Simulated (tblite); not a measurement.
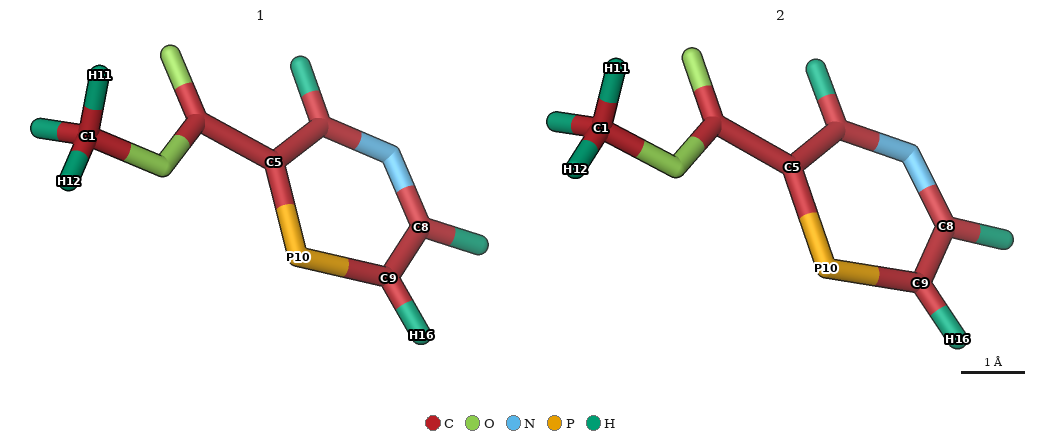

Two geometries of C₆H₆NO₂P, drawn at one scale. One is the start of a relaxation, the other its converged end. The picture is a stick view, seen at a tilt.

Theory: GFN2-xTB geometry optimisation, gas phase in tblite. 

Which one is relaxed?

Structure 1 is the relaxed one. After 37 geometry steps the energy has fallen by 11.4 kcal/mol. The largest move after the best rigid fit is that of an H atom, 0.31 Å. By element the largest moves are H 0.31 Å, C 0.23 Å, P 0.23 Å, O 0.14 Å, N 0.02 Å. Some distances before and after: C–P 1.858 → 1.746 Å, C–P 1.831 → 1.740 Å, C–N 1.364 → 1.316 Å, C–O 1.443 → 1.417 Å. Bond angles that change, for instance: C–C–P 123.2° → 115.8°, C–C–P 119.4° → 124.5°, C–C–N 130.4° → 126.6°.
